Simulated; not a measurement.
# Geometry relaxation, with input and output: GaH₂Cl₃O

The run: geometry relaxation of GaH₂Cl₃O. Method and program: RKS r2SCAN/def2-SVP.

The input holds or restrains some coordinates. It belongs to a series of runs on one base structure; here: pulled along the bonds that form and break, towards end A.

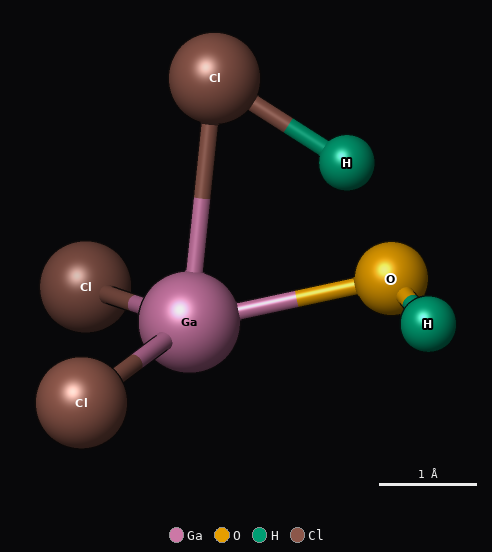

Figure 1. The input geometry (ball-and-stick view, seen at a tilt). Sticks mark near contacts.

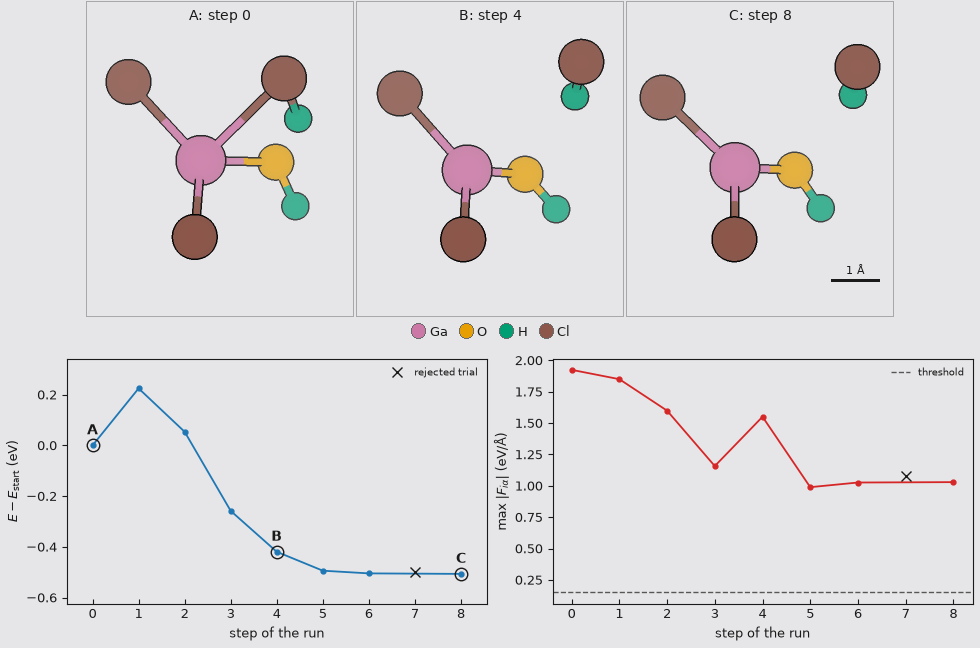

Figure 2. Frames of the restrained relaxation (ball-and-stick view, seen at a tilt) above the curves, on which the letters mark them (the first geometry is step 0 here and step 1 in the log).

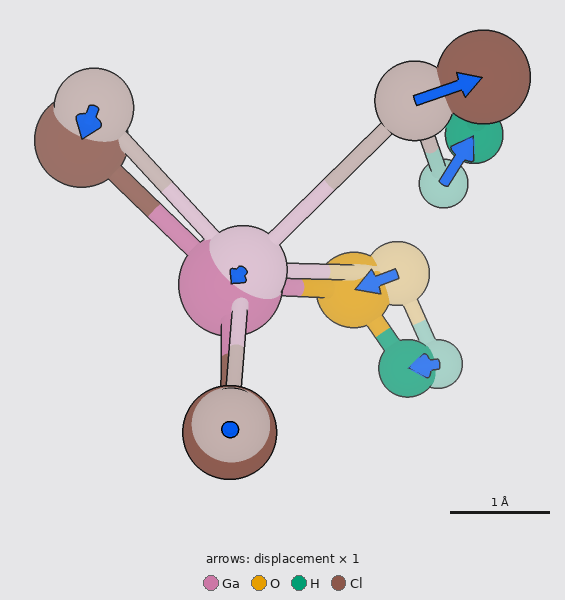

Figure 3. Start (faint) and end (solid) with the displacements as blue arrows, at true length (ball-and-stick view, seen at a tilt). The two geometries are laid on each other by the best rigid fit. After 8 geometry steps the energy has fallen by 0.507 eV. The largest force component goes from 1.9 to 1 eV/Å. The line search rejected the trial step at point 7 (counted from 0) and went back. The largest move after the best rigid fit is that of Cl6, 0.74 Å. Largest moves by element: Cl 0.74 Å, H 0.63 Å, O 0.48 Å, Ga 0.23 Å. Distances before and after: Ga1–Cl6 2.540 → 3.434 Å, Ga1–O2 2.140 → 1.789 Å, Cl6–H7 1.619 → 1.336 Å, Ga1–Cl4 2.240 → 2.116 Å. Bonds break: Ga1–Cl6 (2.54 → 3.43 Å). Among the angles that change: Cl4–Ga1–Cl5 120.0° → 122.4°, Ga1–O2–H3 109.5° → 111.7°. (Atoms are counted from 1 in the order of the input.)

The input that produced these results follows, with the program's output.

Input file:
```yaml
crystal:
  periodic: [false, false, false]
  atoms:
    - { symbol: Ga, position_ang: [0.0, 0.0, 0.0] }
    - { symbol: O, position_ang: [0.0, 0.0, 2.14] }
    - { symbol: H, position_ang: [-0.9095, -0.2814, 2.4771] }
    - { symbol: Cl, position_ang: [1.9398, 0.0, -1.12] }
    - { symbol: Cl, position_ang: [-1.9398, 0.0, -1.12] }
    - { symbol: Cl, position_ang: [0.5417, 2.3488, 0.8009] }
    - { symbol: H, position_ang: [0.2851, 1.2359, 1.9489] }
basis:
  gaussian: { orbitals: def2-SVP }
hamiltonian:
  xc: r2scan
relax:
  f_tol: 0.15
  max_steps: 25
  restrain:
    - { distance: [0, 5], at: 3.44, k: 30.0 }
    - { distance: [6, 1], at: 2.21, k: 30.0 }
    - { distance: [0, 1], at: 1.79, k: 30.0 }
    - { distance: [6, 5], at: 1.37, k: 30.0 }
```

Run as:
```bash
dft run input.yaml --threads 4 --pin off --max-ram 5120MiB --backend cpu --events-out ev --progress --plain --runs-dir out
```

What the program printed:
```
The last accepted step is kept in [file] (removed where the run ends without a failure and the disk answers)
Engine: dft, aarch64-unknown-linux-gnu
Functional definition: r2SCAN
  parameter k0 = 0.174
  parameter k1 = 0.065
  parameter a1 = 4.9479
  exchange = r2scan_x(k0 = k0, k1 = k1, a1 = a1)
  correlation = r2scan_c
1199 factors; their error is unknown
mean field evaluation 1: about -92000.5641 eV, gradient 5.4e1 eV
mean field evaluation 2: about -91967.2288 eV, gradient 1.3e2 eV
mean field evaluation 4: about -92005.5502 eV, gradient 1.0e1 eV
mean field evaluation 8: about -92005.7718 eV, gradient 1.8e-1 eV
mean field evaluation 16: about -92005.7072 eV, gradient 7.7e-5 eV
mean field -92005.70720902 eV, -3381.1473762233 hartree, gradient 2.1e-5 eV, S^2 0.000000; 0 other end points of the search recorded, 0 dependent functions left out
the calculation of the forces begins
reference -92005.70721891 eV, -3381.1473765867 hartree; 46, 46 occupied and 64, 64 virtual orbitals, 1199 factors
relax step   1: F+E_penalty+E_count = -92005.70720902 eV  Δ(F+E_penalty+E_count) = +0.000e0 eV  max|allowed force component| = 1.924e0 eV/Å  E_restraint = 27.81841057 eV  max|allowed force component, restraints' pulls added| = 3.097e1 eV/Å  Δτ_max = 0.0000 Å  (30 SCF iters, accepted)
  distance Ga 0 - Cl 5 = 2.5400 Å
  distance H 6 - O 1 = 1.2827 Å
  distance Ga 0 - O 1 = 2.1400 Å
  distance H 6 - Cl 5 = 1.6193 Å
these checks for a lower state are left out or cut short: starts, cluster_reference, orbital_swaps, neighbouring_geometries, increment
1199 factors; their error is unknown
mean field -92005.48251620 eV, -3381.1391189143 hartree, gradient 9.2e-6 eV, S^2 0.000000; 0 other end points of the search recorded, 0 dependent functions left out
the calculation of the forces begins
reference -92005.48252613 eV, -3381.1391192792 hartree; 46, 46 occupied and 64, 64 virtual orbitals, 1199 factors
relax step   2: F+E_penalty+E_count = -92005.48251620 eV  Δ(F+E_penalty+E_count) = +2.247e-1 eV  max|allowed force component| = 1.850e0 eV/Å  E_restraint = 11.51252516 eV  max|allowed force component, restraints' pulls added| = 2.179e1 eV/Å  Δτ_max = 0.1949 Å  (36 SCF iters, accepted)
  distance Ga 0 - Cl 5 = 2.8849 Å
  distance H 6 - O 1 = 1.5911 Å
  distance Ga 0 - O 1 = 2.0282 Å
  distance H 6 - Cl 5 = 1.5099 Å
these checks for a lower state are left out or cut short: starts, cluster_reference, orbital_swaps, neighbouring_geometries, increment
1199 factors; their error is unknown
mean field evaluation 32: about -92005.6537 eV, gradient 9.6e-5 eV
mean field -92005.65369275 eV, -3381.1454095365 hartree, gradient 2.5e-5 eV, S^2 0.000000; 0 other end points of the search recorded, 0 dependent functions left out
the calculation of the forces begins
reference -92005.65370266 eV, -3381.1454099008 hartree; 46, 46 occupied and 64, 64 virtual orbitals, 1199 factors
relax step   3: F+E_penalty+E_count = -92005.65369275 eV  Δ(F+E_penalty+E_count) = -1.712e-1 eV  max|allowed force component| = 1.599e0 eV/Å  E_restraint = 2.80096482 eV  max|allowed force component, restraints' pulls added| = 9.574e0 eV/Å  Δτ_max = 0.1948 Å  (35 SCF iters, accepted)
  distance Ga 0 - Cl 5 = 3.1350 Å
  distance H 6 - O 1 = 1.9301 Å
  distance Ga 0 - O 1 = 1.9128 Å
  distance H 6 - Cl 5 = 1.3876 Å
these checks for a lower state are left out or cut short: starts, cluster_reference, orbital_swaps, neighbouring_geometries, increment
1199 factors; their error is unknown
mean field -92005.96556984 eV, -3381.1568708083 hartree, gradient 2.4e-5 eV, S^2 0.000000; 0 other end points of the search recorded, 0 dependent functions left out
the calculation of the forces begins
reference -92005.96557983 eV, -3381.1568711753 hartree; 46, 46 occupied and 64, 64 virtual orbitals, 1199 factors
relax step   4: F+E_penalty+E_count = -92005.96556984 eV  Δ(F+E_penalty+E_count) = -3.119e-1 eV  max|allowed force component| = 1.157e0 eV/Å  E_restraint = 0.07555000 eV  max|allowed force component, restraints' pulls added| = 1.919e0 eV/Å  Δτ_max = 0.1941 Å  (36 SCF iters, accepted)
  distance Ga 0 - Cl 5 = 3.3885 Å
  distance H 6 - O 1 = 2.2183 Å
  distance Ga 0 - O 1 = 1.7861 Å
  distance H 6 - Cl 5 = 1.3220 Å
these checks for a lower state are left out or cut short: starts, cluster_reference, orbital_swaps, neighbouring_geometries, increment
1199 factors; their error is unknown
mean field -92006.12668638 eV, -3381.1627917318 hartree, gradient 9.5e-6 eV, S^2 0.000000; 0 other end points of the search recorded, 0 dependent functions left out
the calculation of the forces begins
reference -92006.12669654 eV, -3381.1627921054 hartree; 46, 46 occupied and 64, 64 virtual orbitals, 1199 factors
relax step   5: F+E_penalty+E_count = -92006.12668638 eV  Δ(F+E_penalty+E_count) = -1.611e-1 eV  max|allowed force component| = 1.550e0 eV/Å  E_restraint = 0.00894213 eV  max|allowed force component, restraints' pulls added| = 7.650e-1 eV/Å  Δτ_max = 0.1919 Å  (34 SCF iters, accepted)
  distance Ga 0 - Cl 5 = 3.4189 Å
  distance H 6 - O 1 = 2.2152 Å
  distance Ga 0 - O 1 = 1.7904 Å
  distance H 6 - Cl 5 = 1.3589 Å
these checks for a lower state are left out or cut short: starts, cluster_reference, orbital_swaps, neighbouring_geometries, increment
1199 factors; their error is unknown
mean field -92006.20122180 eV, -3381.1655308580 hartree, gradient 1.1e-5 eV, S^2 0.000000; 0 other end points of the search recorded, 0 dependent functions left out
the calculation of the forces begins
reference -92006.20123200 eV, -3381.1655312331 hartree; 46, 46 occupied and 64, 64 virtual orbitals, 1199 factors
relax step   6: F+E_penalty+E_count = -92006.20122180 eV  Δ(F+E_penalty+E_count) = -7.454e-2 eV  max|allowed force component| = 9.892e-1 eV/Å  E_restraint = 0.02107988 eV  max|allowed force component, restraints' pulls added| = 7.869e-1 eV/Å  Δτ_max = 0.1996 Å  (31 SCF iters, accepted)
  distance Ga 0 - Cl 5 = 3.4330 Å
  distance H 6 - O 1 = 2.2053 Å
  distance Ga 0 - O 1 = 1.7937 Å
  distance H 6 - Cl 5 = 1.3337 Å
these checks for a lower state are left out or cut short: starts, cluster_reference, orbital_swaps, neighbouring_geometries, increment
1199 factors; their error is unknown
mean field evaluation 64: about -92006.2118 eV, gradient 7.0e-6 eV
mean field -92006.21182855 eV, -3381.1659206490 hartree, gradient 7.0e-6 eV, S^2 0.000000; 0 other end points of the search recorded, 0 dependent functions left out
the calculation of the forces begins
reference -92006.21183871 eV, -3381.1659210224 hartree; 46, 46 occupied and 64, 64 virtual orbitals, 1199 factors
relax step   7: F+E_penalty+E_count = -92006.21182855 eV  Δ(F+E_penalty+E_count) = -1.061e-2 eV  max|allowed force component| = 1.026e0 eV/Å  E_restraint = 0.01859500 eV  max|allowed force component, restraints' pulls added| = 2.159e-1 eV/Å  Δτ_max = 0.1213 Å  (31 SCF iters, accepted)
  distance Ga 0 - Cl 5 = 3.4325 Å
  distance H 6 - O 1 = 2.2053 Å
  distance Ga 0 - O 1 = 1.7893 Å
  distance H 6 - Cl 5 = 1.3359 Å
these checks for a lower state are left out or cut short: starts, cluster_reference, orbital_swaps, neighbouring_geometries, increment
1199 factors; their error is unknown
mean field -92006.20621470 eV, -3381.1657143437 hartree, gradient 1.5e-5 eV, S^2 0.000000; 0 other end points of the search recorded, 0 dependent functions left out
the calculation of the forces begins
reference -92006.20622487 eV, -3381.1657147175 hartree; 46, 46 occupied and 64, 64 virtual orbitals, 1199 factors
relax step   8: F+E_penalty+E_count = -92006.20621470 eV  Δ(F+E_penalty+E_count) = +5.614e-3 eV  max|allowed force component| = 1.081e0 eV/Å  E_restraint = 0.01332205 eV  max|allowed force component, restraints' pulls added| = 2.568e-1 eV/Å  Δτ_max = 0.0447 Å  (29 SCF iters, rejected (line search))
  distance Ga 0 - Cl 5 = 3.4357 Å
  distance H 6 - O 1 = 2.2101 Å
  distance Ga 0 - O 1 = 1.7882 Å
  distance H 6 - Cl 5 = 1.3406 Å
these checks for a lower state are left out or cut short: starts, cluster_reference, orbital_swaps, neighbouring_geometries, increment
1199 factors; their error is unknown
mean field -92006.21385969 eV, -3381.1659952920 hartree, gradient 9.8e-6 eV, S^2 0.000000; 0 other end points of the search recorded, 0 dependent functions left out
the calculation of the forces begins
reference -92006.21386986 eV, -3381.1659956657 hartree; 46, 46 occupied and 64, 64 virtual orbitals, 1199 factors
relax step   9: F+E_penalty+E_count = -92006.21385969 eV  Δ(F+E_penalty+E_count) = -2.031e-3 eV  max|allowed force component| = 1.029e0 eV/Å  E_restraint = 0.01792627 eV  max|allowed force component, restraints' pulls added| = 4.349e-2 eV/Å  Δτ_max = 0.0221 Å  (30 SCF iters, accepted)
  distance Ga 0 - Cl 5 = 3.4343 Å
  distance H 6 - O 1 = 2.2056 Å
  distance Ga 0 - O 1 = 1.7886 Å
  distance H 6 - Cl 5 = 1.3362 Å
1199 factors; their error is unknown
mean field evaluation 96: about -92006.2139 eV, gradient 8.8e-5 eV
mean field -92006.21385969 eV, -3381.1659952920 hartree, gradient 9.8e-6 eV, S^2 0.000000; 1 other end points of the search recorded, 0 dependent functions left out
the calculation of the forces begins
reference -92006.21386986 eV, -3381.1659956657 hartree; 46, 46 occupied and 64, 64 virtual orbitals, 1199 factors
Total energy: -92006.21386986 eV, -3381.1659956657 hartree
Atom 0 at    -0.038811    -0.234390    -0.000202 Å, force    -0.014011     0.172335     0.145031 eV/Å
Atom 1 at    -0.006120    -0.296686     1.787054 Å, force     0.026067     0.141669    -0.058879 eV/Å
Atom 2 at    -0.898272    -0.363375     2.160299 Å, force     0.026937     0.005007    -0.015230 eV/Å
Atom 3 at     1.790051    -0.423098    -1.047139 Å, force     0.005573     0.004035     0.008632 eV/Å
Atom 4 at    -1.919443    -0.147275    -0.996848 Å, force     0.012718    -0.005867    -0.002082 eV/Å
Atom 5 at     0.480069     2.930604     1.227895 Å, force    -0.000838    -1.029330     0.530334 eV/Å
Atom 6 at     0.509827     1.837519     1.995842 Å, force    -0.056445     0.712151    -0.607807 eV/Å
Dipole moment:    -0.244950    -0.187144     0.344424 e Å
```

Trajectory as extended XYZ (Å, eV, eV/Å), 9 frames, from step=1 to step=9:
```
7
Properties=species:S:1:pos:R:3:forces:R:3 step=1 energy=-92005.70721
Ga    0.0000    0.0000    0.0000    0.5425   1.9243   0.2448
O     0.0000    0.0000    2.1400   -0.9203  -0.0290  -1.6760
H    -0.9095   -0.2814    2.4771    1.4527   0.8651  -0.4162
Cl    1.9398    0.0000   -1.1200   -1.1771  -0.7300   0.6633
Cl   -1.9398    0.0000   -1.1200    1.2261  -0.2997   0.9770
Cl    0.5417    2.3488    0.8009   -0.4587  -0.7537   0.3176
H     0.2851    1.2359    1.9489   -0.6652  -0.9770  -0.1106
7
Properties=species:S:1:pos:R:3:forces:R:3 step=2 energy=-92005.48252
Ga   -0.0303   -0.1675    0.0216    0.5718   1.5931   0.7444
O    -0.0295   -0.1407    2.0496   -0.4383   0.2876  -1.8499
H    -0.9122   -0.2837    2.4779    0.7482   0.1162  -0.6444
Cl    1.9198   -0.0132   -1.1086   -1.4707  -0.6391   0.9139
Cl   -1.9283   -0.0070   -1.1089    1.0249  -0.3483   0.7851
Cl    0.5754    2.5124    0.9013   -0.5668  -1.7027   1.2735
H     0.3226    1.4031    1.8940    0.1310   0.6931  -1.2226
7
Properties=species:S:1:pos:R:3:forces:R:3 step=3 energy=-92005.65369
Ga   -0.0561   -0.2982    0.0481    0.5570   1.3468   0.5334
O    -0.0603   -0.2889    1.9609   -0.3038   0.1701  -1.3200
H    -0.9116   -0.2892    2.4647    0.6178  -0.1616  -0.9229
Cl    1.8931   -0.0229   -1.0910   -1.5991  -0.6456   1.0431
Cl   -1.9141   -0.0132   -1.0981    0.8454  -0.3776   0.6278
Cl    0.5983    2.6249    0.9730   -0.4345  -1.3354   1.1380
H     0.3680    1.5908    1.8692    0.3171   1.0033  -1.0994
7
Properties=species:S:1:pos:R:3:forces:R:3 step=4 energy=-92005.96557
Ga   -0.0829   -0.3976    0.0539    0.4796   1.1573  -0.4975
O    -0.0688   -0.3890    1.8399   -0.2684   0.0729   0.3816
H    -0.8905   -0.3150    2.3743    0.4858  -0.2266  -0.7803
Cl    1.8053   -0.0806   -1.0269   -0.9251  -0.5332   0.6346
Cl   -1.8872   -0.0509   -1.0743    0.2614  -0.3142   0.2561
Cl    0.6178    2.7635    1.0531   -0.2163  -0.6002   0.5223
H     0.4237    1.7730    1.9069    0.1830   0.4440  -0.5169
7
Properties=species:S:1:pos:R:3:forces:R:3 step=5 energy=-92006.12669
Ga   -0.0857   -0.2354    0.0369    0.0558   0.2004  -0.0415
O    -0.0560   -0.3851    1.8207   -0.2968   0.2719   0.2009
H    -0.9012   -0.4144    2.3181    0.4873   0.0008  -0.5909
Cl    1.7997   -0.2260   -0.9744   -0.3387  -0.0845   0.2160
Cl   -1.9222   -0.1234   -1.0590    0.1768  -0.0415   0.1552
Cl    0.5862    2.9275    1.1475   -0.1906  -1.5503   0.7247
H     0.4964    1.7601    1.8371    0.1062   1.2032  -0.6643
7
Properties=species:S:1:pos:R:3:forces:R:3 step=6 energy=-92006.20122
Ga   -0.0624   -0.2400   -0.0053    0.0367   0.2300   0.3940
O    -0.0012   -0.3092    1.7860    0.8104   0.2374  -0.5607
H    -0.8424   -0.4307    2.2153   -0.7869  -0.0799   0.3007
Cl    1.7992   -0.4250   -0.9910    0.0079  -0.0172  -0.0581
Cl   -1.9232   -0.0635   -1.0174   -0.0139  -0.0399  -0.0195
Cl    0.4738    2.9335    1.1892   -0.0325  -0.9892   0.4932
H     0.4735    1.8382    1.9502   -0.0217   0.6587  -0.5496
7
Properties=species:S:1:pos:R:3:forces:R:3 step=7 energy=-92006.21183
Ga   -0.0225   -0.2384    0.0064   -0.0777   0.1887   0.1180
O    -0.0113   -0.2953    1.7948   -0.1153   0.1170  -0.0066
H    -0.9163   -0.3625    2.1475    0.2159   0.0233  -0.0795
Cl    1.7921   -0.4239   -1.0661    0.0015   0.0012   0.0426
Cl   -1.9121   -0.1451   -0.9783    0.0340  -0.0126  -0.0027
Cl    0.4769    2.9306    1.2273    0.0094  -1.0262   0.5250
H     0.5105    1.8380    1.9953   -0.0678   0.7087  -0.5968
7
Properties=species:S:1:pos:R:3:forces:R:3 step=8 energy=-92006.20621 accepted=F
Ga   -0.0493   -0.2405   -0.0084    0.0168   0.1980   0.1356
O     0.0019   -0.2971    1.7782   -0.1262   0.1405   0.0321
H    -0.8831   -0.3529    2.1759    0.1341  -0.0139  -0.1013
Cl    1.7870   -0.4144   -1.0482   -0.0217  -0.0065   0.0071
Cl   -1.9271   -0.1579   -1.0143    0.0423  -0.0094   0.0279
Cl    0.5098    2.9191    1.2198   -0.0721  -1.0805   0.6339
H     0.4781    1.8470    2.0239    0.0268   0.7718  -0.7354
7
Properties=species:S:1:pos:R:3:forces:R:3 step=9 energy=-92006.21386
Ga   -0.0388   -0.2344   -0.0002   -0.0140   0.1723   0.1450
O    -0.0061   -0.2967    1.7871    0.0261   0.1417  -0.0589
H    -0.8983   -0.3634    2.1603    0.0269   0.0050  -0.0152
Cl    1.7901   -0.4231   -1.0471    0.0056   0.0040   0.0086
Cl   -1.9194   -0.1473   -0.9968    0.0127  -0.0059  -0.0021
Cl    0.4801    2.9306    1.2279   -0.0008  -1.0293   0.5303
H     0.5098    1.8375    1.9958   -0.0564   0.7122  -0.6078
```

Results in brief:

- outcome: converged under the restraints of the input
- total energy: −92006.2139 eV
- mean-field energy: −92006.2139 eV
- largest force (length of the vector) at the end, held atoms and coordinates included: 1.158 eV/Å
- hardware: 4 threads of Arm Neoverse V1, 24 GiB of memory available, shared host
- wall time: 28 s (CPU time 1.8 min)
- peak memory: 0.2 GiB
